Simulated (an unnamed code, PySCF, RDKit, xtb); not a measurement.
# C4H12FNSi: ranking a sample of isomers, part 2 of 2

A sample of isomers of C4H12FNSi is drawn. Aim: find which of them has the lowest free energy at 298.15 K, then its properties. The sample is small against all isomers, and the most stable one of this formula need not be in it.

xtb, the unnamed code and PySCF; isolated molecules. Earlier steps stand in the parts before.

## Step 11: c862b at CCSD(T)/def2-SVP

input.yaml reads:

```yaml
crystal:
  periodic: [false, false, false]
  atoms:
    - symbol: C
      position_ang: [-2.268914, 0.264409, -2.923586]
    - symbol: C
      position_ang: [-2.271749, -0.817479, -1.832603]
    - symbol: C
      position_ang: [-0.748767, 0.342393, 2.067335]
    - symbol: C
      position_ang: [0.236639, 0.682748, -0.126895]
    - symbol: F
      position_ang: [-3.410294, 1.125416, -0.151783]
    - symbol: "N"
      position_ang: [-0.893817, 0.185529, 0.632070]
    - symbol: Si
      position_ang: [-2.421825, -0.187488, -0.070339]
    - symbol: H
      position_ang: [-2.258420, -0.179341, -3.932035]
    - symbol: H
      position_ang: [-3.159299, 0.906222, -2.843882]
    - symbol: H
      position_ang: [-1.390090, 0.924727, -2.846999]
    - symbol: H
      position_ang: [-1.376498, -1.459666, -1.905919]
    - symbol: H
      position_ang: [-3.132150, -1.493420, -1.987063]
    - symbol: H
      position_ang: [-3.110708, -1.129807, 0.847981]
    - symbol: H
      position_ang: [-0.675417, 1.405708, 2.371743]
    - symbol: H
      position_ang: [-1.609175, -0.097352, 2.594512]
    - symbol: H
      position_ang: [0.163703, -0.168025, 2.430279]
    - symbol: H
      position_ang: [0.381790, 1.775259, -0.005800]
    - symbol: H
      position_ang: [0.111890, 0.480084, -1.199938]
    - symbol: H
      position_ang: [1.173654, 0.190747, 0.196465]
basis:
  gaussian: {orbitals: def2-SVP}
correlation: {method: ccsd_t, frozen_orbitals: {C: 1, F: 1, H: 0, Si: 5, "N": 1}}
```

The run is started by

```sh
$ dft run input.yaml --threads 4 --pin off --max-ram 7830MiB --events-out events.jsonl --progress --plain --runs-dir runs
```

The program printed (excerpt; [...] marks lines left out):

```text
Warning: RAYON_NUM_THREADS=4 ignored (pool sized by the plan → 4); use --threads N
Functional definition: HF
  name "HF"
[...]
1648 factors; integrals over basis functions are off by at most 1.4e-3 eV
[...]
mean field -16355.13767590 eV, -601.0402236790 hartree, gradient 8.3e-6 eV, S^2 0.000000; 0 other end points of the search recorded, 0 dependent functions left out
11 core orbitals not correlated: weight in the atoms' cores, before any rotation towards them, 1.000 or more for the frozen orbitals, at most 0.000 for the correlated occupied ones
reference -16355.13767590 eV, -601.0402236790 hartree; 22, 22 occupied and 129, 129 virtual orbitals, 1648 factors
second order -28.02942891 eV of doubles, -0.00000000 eV of singles
cycle   1  -29.32560107 eV  change    -1.3e0 eV  update   1.1e-1
[...]
cycle   9  -30.20190452 eV  change   -3.8e-6 eV  update   2.0e-5
perturbative correction -0.80053121 eV, -0.0294189793 hartree
Total energy: -16386.14011163 eV, -602.1795421776 hartree
```

Wall time 56 s (4 threads of Arm Neoverse V1, shared host); peak memory 1.8 GiB.

## Step 12: Putting it together

Energies in kcal/mol from c911b; G adds the thermal terms to the CCSD(T)/def2-SVP + MP2/def2-TZVPP - MP2/def2-SVP energy. The columns left of the relaxed level are at the tight-binding geometries.

| label | SMILES | spin | GFN2-xTB | HF/STO-3G | r2SCAN-D4/def2-SVP | B3LYP-D3(BJ)/def2-SVP | HF/def2-SVP | MP2/def2-SVP | CCSD(T)/def2-SVP + MP2/def2-TZVPP - MP2/def2-SVP | G | share at equilibrium | T1 |
| --- | --- | --- | --- | --- | --- | --- | --- | --- | --- | --- | --- | --- |
| c911b | CC(C)CN[SiH2]F | singlet | 0.0 | 0.0 | 0.0 | 0.0 | 0.0 | 0.0 | 0.0 | 0.0 | 99.2 % | 0.010 |
| c862b | CC[Si@H](F)N(C)C | singlet | 10.8 | -4.1 | 1.9 | 0.8 | 2.0 | 3.9 | 2.4 | 2.9 | 0.8 % | 0.010 |

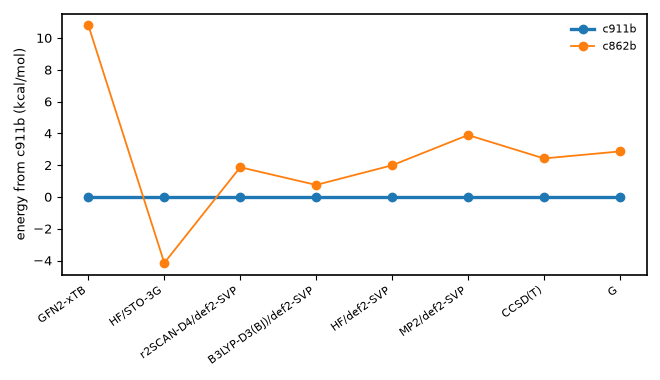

The finalists at each level, measured from c911b.

Lowest found: c911b, `CC(C)CN[SiH2]F`, a singlet. Some bond lengths: C1–C2 1.530 Å, C2–C3 1.530 Å, C2–C4 1.541 Å, C4–N6 1.458 Å, F5–Si7 1.638 Å, N6–Si7 1.713 Å, C1–H8 1.101 Å, C1–H9 1.101 Å, C1–H10 1.104 Å, C2–H11 1.106 Å, C3–H12 1.101 Å, C3–H13 1.104 Å, C3–H14 1.102 Å, C4–H15 1.104 Å, C4–H16 1.106 Å, N6–H17 1.015 Å. Some angles: C1–C2–C3 111.6°, C1–C2–C4 111.6°, C3–C2–C4 110.2°, C2–C4–N6 115.3°, C4–N6–Si7 124.4°, F5–Si7–N6 113.5°, C1–C2–H11 107.8°, C3–C2–H11 108.6°, C4–C2–H11 106.9°, C2–C1–H8 111.2°.

```xyz
19

C    -2.3423    1.7096   -0.5866
C    -1.2583    0.7433   -1.0673
C    -0.1717    1.4670   -1.8649
C    -0.6294   -0.0328    0.1055
F    -3.2077   -2.3103   -0.8069
N    -1.5617   -0.8196    0.9031
Si   -2.1593   -2.3603    0.4513
H    -2.8039    2.2435   -1.4320
H    -3.1451    1.1764   -0.0547
H    -1.9206    2.4676    0.0970
H    -1.7396   -0.0040   -1.7248
H    -0.5960    1.9882   -2.7373
H     0.3376    2.2226   -1.2420
H     0.5953    0.7659   -2.2326
H     0.1417   -0.7143   -0.2947
H    -0.0956    0.6773    0.7638
H    -2.1099   -0.2723    1.5597
H    -2.9032   -2.9209    1.6061
H    -1.0267   -3.2002   -0.0111
```

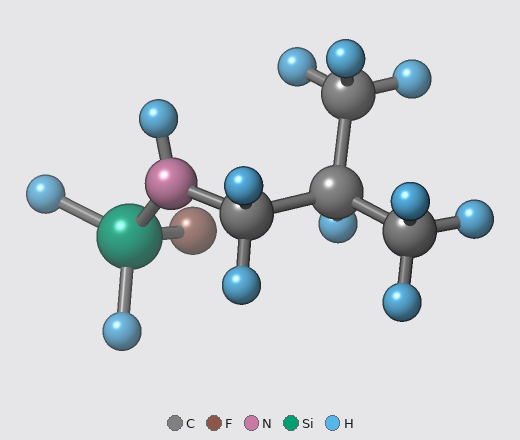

The lowest structure found, seen from a chosen angle (carbon grey, fluorine brown, nitrogen pink, silicon teal, hydrogen blue).

## Step 13: Density, orbitals and dipole (PBE0/def2-SVPD)

input.yaml reads:

```yaml
crystal:
  periodic: [false, false, false]
  atoms:
    - {symbol: C, position_ang: [-2.342253, 1.709637, -0.586640]}
    - {symbol: C, position_ang: [-1.258344, 0.743285, -1.067322]}
    - {symbol: C, position_ang: [-0.171737, 1.467000, -1.864896]}
    - {symbol: C, position_ang: [-0.629382, -0.032765, 0.105542]}
    - {symbol: F, position_ang: [-3.207680, -2.310267, -0.806938]}
    - {symbol: "N", position_ang: [-1.561750, -0.819639, 0.903073]}
    - {symbol: Si, position_ang: [-2.159336, -2.360348, 0.451284]}
    - {symbol: H, position_ang: [-2.803943, 2.243512, -1.431951]}
    - {symbol: H, position_ang: [-3.145131, 1.176388, -0.054720]}
    - {symbol: H, position_ang: [-1.920561, 2.467602, 0.097048]}
    - {symbol: H, position_ang: [-1.739598, -0.003968, -1.724827]}
    - {symbol: H, position_ang: [-0.596021, 1.988248, -2.737279]}
    - {symbol: H, position_ang: [0.337611, 2.222559, -1.242011]}
    - {symbol: H, position_ang: [0.595278, 0.765949, -2.232589]}
    - {symbol: H, position_ang: [0.141719, -0.714302, -0.294701]}
    - {symbol: H, position_ang: [-0.095643, 0.677349, 0.763753]}
    - {symbol: H, position_ang: [-2.109938, -0.272326, 1.559653]}
    - {symbol: H, position_ang: [-2.903186, -2.920910, 1.606080]}
    - {symbol: H, position_ang: [-1.026716, -3.200157, -0.011091]}
basis:
  gaussian:
    orbitals: def2-SVPD
hamiltonian:
  xc: {name: PBE0}
output: {forces: true, orbitals: {seedname: orbitals}}
```

The run is started by

```sh
$ dft run input.yaml --threads 4 --pin off --max-ram 7830MiB --events-out events.jsonl --progress --plain --runs-dir runs
```

The program printed (excerpt; [...] marks lines left out):

```text
Warning: RAYON_NUM_THREADS=4 ignored (pool sized by the plan → 4); use --threads N
Functional definition: PBE0
  name "PBE0"
[...]
2049 factors; their error is unknown
[...]
mean field -16409.72327272 eV, -603.0462073624 hartree, gradient 2.4e-5 eV, S^2 0.000000; 0 other end points of the search recorded, 0 dependent functions left out
[...]
reference -16409.72331764 eV, -603.0462090133 hartree; 33, 33 occupied and 210, 210 virtual orbitals, 2049 factors
[...]
Atom 14 at     0.141719    -0.714302    -0.294701 Å, force    -0.053672     0.033276     0.028878 eV/Å
Atom 15 at    -0.095643     0.677349     0.763753 Å, force    -0.047317    -0.056975    -0.025955 eV/Å
Atom 16 at    -2.109938    -0.272326     1.559653 Å, force     0.083793    -0.103182    -0.093043 eV/Å
Atom 17 at    -2.903186    -2.920910     1.606080 Å, force    -0.051187    -0.020093    -0.006556 eV/Å
Atom 18 at    -1.026716    -3.200157    -0.011091 Å, force     0.009460    -0.017696    -0.062682 eV/Å
Dipole moment:     0.208375     0.267624     0.201254 e Å
```

It took 8.7 s on 4 threads of Arm Neoverse V1, shared host; peak memory 0.92 GiB.

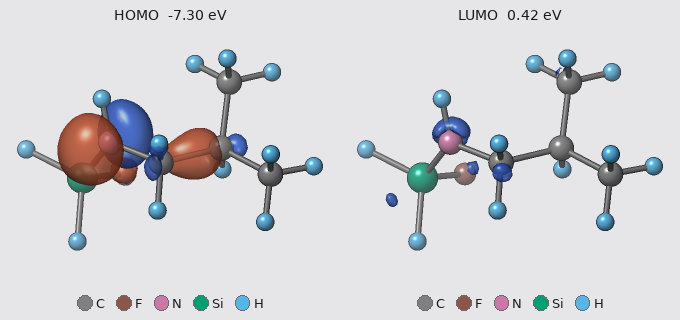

Frontier orbitals of this run, surfaces at ±0.2 Å^-3/2.

## Step 14: Electronic excitations (TD-PBE0/def2-SVPD)

An in-house driver calls PySCF's response routines at TD-PBE0/def2-SVPD; it has no typed input.

The program printed:

```text
coarse grid: 15560 points
cycle   1  E = -602.8900090429  dE =  3.196e-01  |g| = 6.170e-01  |ddm| = 6.256e+00
cycle   2  E = -602.8178816410  dE =  7.213e-02  |g| = 8.997e-01  |ddm| = 1.889e+00
cycle   3  E = -602.9694750373  dE = -1.516e-01  |g| = 7.530e-02  |ddm| = 9.590e-01
cycle   4  E = -602.9704036555  dE = -9.286e-04  |g| = 3.310e-02  |ddm| = 1.620e-01
cycle   5  E = -602.9706353041  dE = -2.316e-04  |g| = 7.569e-03  |ddm| = 5.563e-02
cycle   6  E = -602.9706466600  dE = -1.136e-05  |g| = 2.973e-03  |ddm| = 1.560e-02
cycle   7  E = -602.9706485896  dE = -1.930e-06  |g| = 4.319e-04  |ddm| = 6.588e-03
final grid: 143824 points
cycle   8  E = -603.0462650262  dE = -4.527e-05  |g| = 8.328e-03  |ddm| = 1.521e-01
cycle   9  E = -603.0462541072  dE =  1.092e-05  |g| = 1.069e-02  |ddm| = 3.224e-02
cycle  10  E = -603.0462830247  dE = -2.892e-05  |g| = 9.652e-04  |ddm| = 1.699e-02
cycle  11  E = -603.0462832137  dE = -1.890e-07  |g| = 2.774e-04  |ddm| = 1.854e-03
cycle  12  E = -603.0462832295  dE = -1.576e-08  |g| = 7.433e-05  |ddm| = 7.517e-04
cycle  13  E = -603.0462832306  dE = -1.155e-09  |g| = 2.483e-05  |ddm| = 1.892e-04
cycle  14  E = -603.0462832308  dE = -1.273e-10  |g| = 4.115e-06  |ddm| = 4.326e-05
converged SCF energy = -603.0462832308

Static polarisability (au): isotropic 84.049, principal 74.832 80.383 96.932

Singlet excitations
state   eV       nm        f      main configurations
  1   6.4136    193.3   0.00754   H->L 0.93
  2   7.0748    175.2   0.11191   H->L+1 0.97
  3   7.2744    170.4   0.01164   H->L+2 0.89
  4   7.4968    165.4   0.00858   H->L+3 0.67, H->L+4 0.21
  5   7.6643    161.8   0.00981   H->L+4 0.75, H->L+3 0.19
  6   7.7599    159.8   0.00196   H->L+5 0.74, H->L+3 0.10
  7   8.1734    151.7   0.01655   H->L+6 0.70, H->L+7 0.13, H->L+5 0.11
  8   8.3834    147.9   0.00653   H->L+7 0.73, H->L+6 0.15

Triplet excitations (Tamm-Dancoff, eV): 6.1274 6.4504 7.0798
```

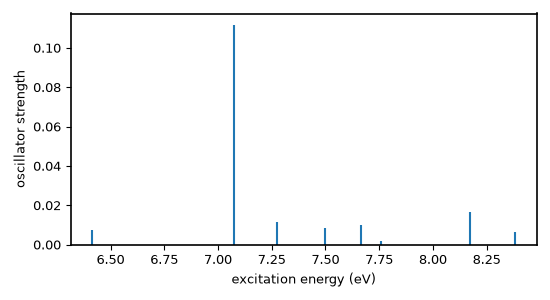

Vertical excitations as sticks.

The roots found:

| excited state | energy (eV) | strength |
| --- | --- | --- |
| 1 | 6.414 | 0.0075 |
| 2 | 7.075 | 0.1119 |
| 3 | 7.274 | 0.0116 |
| 4 | 7.497 | 0.0086 |
| 5 | 7.664 | 0.0098 |
| 6 | 7.760 | 0.0020 |
| 7 | 8.173 | 0.0165 |
| 8 | 8.383 | 0.0065 |

## Step 15: NMR shieldings (GIAO PBE0/pcSseg-1)

An in-house driver calls PySCF's response routines at GIAO PBE0/pcSseg-1; it has no typed input.

The program printed:

```text
coarse grid: 15560 points
cycle   1  E = -603.1684710670  dE =  3.780e-01  |g| = 6.640e-01  |ddm| = 3.651e+00
cycle   2  E = -603.0975147963  dE =  7.096e-02  |g| = 9.532e-01  |ddm| = 1.204e+00
cycle   3  E = -603.2541192561  dE = -1.566e-01  |g| = 7.224e-02  |ddm| = 7.185e-01
cycle   4  E = -603.2549030851  dE = -7.838e-04  |g| = 3.324e-02  |ddm| = 7.089e-02
cycle   5  E = -603.2551204482  dE = -2.174e-04  |g| = 7.242e-03  |ddm| = 2.764e-02
cycle   6  E = -603.2551298870  dE = -9.439e-06  |g| = 3.019e-03  |ddm| = 8.283e-03
final grid: 143824 points
cycle   7  E = -603.3004671911  dE = -3.464e-05  |g| = 1.044e-02  |ddm| = 2.943e-02
cycle   8  E = -603.3004426519  dE =  2.454e-05  |g| = 1.492e-02  |ddm| = 2.034e-02
cycle   9  E = -603.3004926872  dE = -5.004e-05  |g| = 1.108e-03  |ddm| = 1.200e-02
cycle  10  E = -603.3004929288  dE = -2.416e-07  |g| = 2.774e-04  |ddm| = 9.825e-04
cycle  11  E = -603.3004929440  dE = -1.520e-08  |g| = 6.275e-05  |ddm| = 2.909e-04
cycle  12  E = -603.3004929447  dE = -6.567e-10  |g| = 2.542e-05  |ddm| = 6.352e-05
converged SCF energy = -603.3004929447

GIAO shielding tensors (ppm)
atom      isotropic    diamagn.    paramagn.     s11        s22        s33       span
  0 C      164.526     247.100     -82.575    149.434    159.731    184.412     34.978
  1 C      147.474     249.475    -102.002    132.495    148.143    161.783     29.288
  2 C      162.800     248.330     -85.530    147.598    153.757    187.046     39.448
  3 C      128.674     247.171    -118.497     99.496    130.788    155.737     56.241
  4 F      329.025     469.167    -140.141    253.044    336.081    397.952    144.908
  5 N      202.021     322.603    -120.582    155.167    214.184    236.713     81.546
  6 Si     371.581     878.067    -506.487    339.781    386.370    388.591     48.810
  7 H       30.226      28.289       1.937     26.200     27.553     36.924     10.724
  8 H       29.697      29.982      -0.284     24.639     29.768     34.685     10.046
  9 H       30.993      30.025       0.968     27.976     28.129     36.874      8.898
 10 H       29.814      33.795      -3.981     26.281     28.876     34.285      8.005
 11 H       30.176      29.449       0.727     25.829     27.632     37.068     11.239
 12 H       30.770      31.132      -0.362     27.289     28.588     36.434      9.145
 13 H       30.275      31.326      -1.051     25.661     28.206     36.957     11.296
 14 H       28.415      34.591      -6.176     23.090     29.997     32.158      9.068
 15 H       28.981      33.416      -4.435     23.674     29.671     33.598      9.923
 16 H       29.292      33.011      -3.719     22.459     28.421     36.997     14.538
 17 H       26.596      27.133      -0.537     22.796     24.430     32.563      9.766
 18 H       26.585      30.009      -3.424     23.314     24.783     31.659      8.346
```

Isotropic shieldings, averaged over atoms that the bond graph makes equivalent (absolute, not shifts):

| atoms | shielding (ppm) |
| --- | --- |
| C1, C3 | 163.7 |
| C2 | 147.5 |
| C4 | 128.7 |
| F5 | 329.0 |
| N6 | 202.0 |
| Si7 | 371.6 |
| H8, H9, H10, H12, H13, H14 | 30.36 |
| H11 | 29.81 |
| H15, H16 | 28.70 |
| H17 | 29.29 |
| H18, H19 | 26.59 |

## Step 16: The cation at the same geometry (PBE0/def2-SVPD)

Changes to input.yaml since step 13:

```diff
@@ -23,6 +23,5 @@
 basis:
-  gaussian:
-    orbitals: def2-SVPD
-hamiltonian:
-  xc: {name: PBE0}
-output: {forces: true, orbitals: {seedname: orbitals}}
+  gaussian: {orbitals: def2-SVPD}
+total_charge: 1
+magnetization: {spin_polarized: true, initial_magnetization: 1}
+hamiltonian: {xc: pbe0}
```

The run is started by

```sh
$ dft run input.yaml --threads 4 --pin off --max-ram 7830MiB --events-out events.jsonl --progress --plain --runs-dir runs
```

The program printed (excerpt; [...] marks lines left out):

```text
Warning: RAYON_NUM_THREADS=4 ignored (pool sized by the plan → 4); use --threads N
[... 2 set-up lines as earlier in the session ...]
[...]
2049 factors; their error is unknown
[...]
mean field -16400.51274227 eV, -602.7077266117 hartree, gradient 3.2e-5 eV, S^2 0.755100; 0 other end points of the search recorded, 0 dependent functions left out
reference -16400.51278439 eV, -602.7077281594 hartree; 33, 32 occupied and 210, 211 virtual orbitals, 2049 factors
Total energy: -16400.51278439 eV, -602.7077281594 hartree
```

Run time: 12 s. Hardware: 4 threads of Arm Neoverse V1, shared host; peak memory 1.1 GiB.

Difference from the parent: 9.21 eV.

## Step 17: The anion at the same geometry (PBE0/def2-SVPD)

Changes to input.yaml since step 16:

```diff
@@ -23,5 +23,11 @@
 basis:
-  gaussian: {orbitals: def2-SVPD}
-total_charge: 1
-magnetization: {spin_polarized: true, initial_magnetization: 1}
-hamiltonian: {xc: pbe0}
+  gaussian:
+    orbitals: def2-SVPD
+total_charge: -1
+scf:
+  lower_state_search: "off"
+hamiltonian:
+  xc: {name: PBE0}
+magnetization:
+  spin_polarized: true
+  initial_magnetization: 1
```

The run is started by

```sh
$ dft run input.yaml --threads 4 --pin off --max-ram 7830MiB --events-out events.jsonl --progress --plain --runs-dir runs
```

The program printed (excerpt; [...] marks lines left out):

```text
Warning: RAYON_NUM_THREADS=4 ignored (pool sized by the plan → 4); use --threads N
[... 2 set-up lines as earlier in the session ...]
[...]
2049 factors; their error is unknown
[...]
mean field -16408.16812791 eV, -602.9890568450 hartree, gradient 6.2e-6 eV, S^2 0.750506; 0 other end points of the search recorded, 0 dependent functions left out
reference -16408.16817812 eV, -602.9890586900 hartree; 34, 33 occupied and 209, 210 virtual orbitals, 2049 factors
Total energy: -16408.16817812 eV, -602.9890586900 hartree
Checks for a lower state left out: stability, starts, cluster_reference, orbital_swaps, neighbouring_geometries, increment
```

Run time: 11 s. Hardware: 4 threads of Arm Neoverse V1, shared host; peak memory 1 GiB.

Parent less the species with the added electron: -1.56 eV. The extra electron isn't bound at this geometry, so the number measures the basis, not the molecule.

## Step 18: The triplet at the same geometry (PBE0/def2-SVPD)

Changes to input.yaml since step 17:

```diff
@@ -25,9 +25,6 @@
     orbitals: def2-SVPD
-total_charge: -1
-scf:
-  lower_state_search: "off"
-hamiltonian:
-  xc: {name: PBE0}
 magnetization:
   spin_polarized: true
-  initial_magnetization: 1
+  initial_magnetization: 2
+hamiltonian:
+  xc: pbe0
```

The run is started by

```sh
$ dft run input.yaml --threads 4 --pin off --max-ram 7830MiB --events-out events.jsonl --progress --plain --runs-dir runs
```

The program printed (excerpt; [...] marks lines left out):

```text
Warning: RAYON_NUM_THREADS=4 ignored (pool sized by the plan → 4); use --threads N
[... 2 set-up lines as earlier in the session ...]
[...]
2049 factors; their error is unknown
[...]
mean field -16403.64135443 eV, -602.8227009879 hartree, gradient 7.3e-6 eV, S^2 2.005437; 5 other end points of the search recorded, 0 dependent functions left out
reference -16403.64141203 eV, -602.8227031045 hartree; 34, 32 occupied and 209, 211 virtual orbitals, 2049 factors
Total energy: -16403.64141203 eV, -602.8227031045 hartree
```

Wall time 20 s (4 threads of Arm Neoverse V1, shared host); peak memory 1.1 GiB.

It lies 6.08 eV above the singlet.

## Step 19: Summary of results

This closing draws on all 2 parts.

| quantity | value |
| --- | --- |
| lowest structure found | CC(C)CN[SiH2]F, singlet |
| next finalist | CC[Si@H](F)N(C)C, singlet, 2.9 kcal/mol higher in G |
| share at equilibrium, among the finalists | 99.2 % |
| funnel | 48 starts, 47 minima at GFN2-xTB, 6 screening runs, 3 relaxed, 2 ranked |
| dipole moment (PBE0/def2-SVPD) | 1.89 D |
| HOMO energy (PBE0/def2-SVPD) | -7.30 eV |
| LUMO energy (PBE0/def2-SVPD) | 0.42 eV |
| HOMO–LUMO gap (PBE0/def2-SVPD) | 7.72 eV |
| lowest excitation (TD-PBE0/def2-SVPD) | 6.41 eV (f = 0.008) |
| strongest of the states computed, same level | 7.07 eV (f = 0.112) |
| lowest triplet excitation, same level, Tamm-Dancoff | 6.13 eV |
| vertical ionisation energy | 9.21 eV |
| vertical electron affinity | -1.56 eV (unbound: the value depends on the basis) |
| vertical triplet less singlet | +6.08 eV |

What this shows: `CC(C)CN[SiH2]F` comes out lowest. The margin, 2.9 kcal/mol, is modest. GFN2-xTB, r2SCAN-D4/def2-SVP, B3LYP-D3(BJ)/def2-SVP, HF/def2-SVP and MP2/def2-SVP already put its bonding pattern lowest among the structures in one piece; HF/STO-3G favours the singlet CC[Si@H](F)N(C)C. 4 minima inside the window were never screened. Lowest found is not proven lowest: the search is finite, and each finalist counts with one conformer. Only 12 drawn patterns were tried, so whole families of isomers are missing, and the result ranks this sample alone. The lowest isomer need not be the one that is made and kept in a bottle, which depends on barriers.
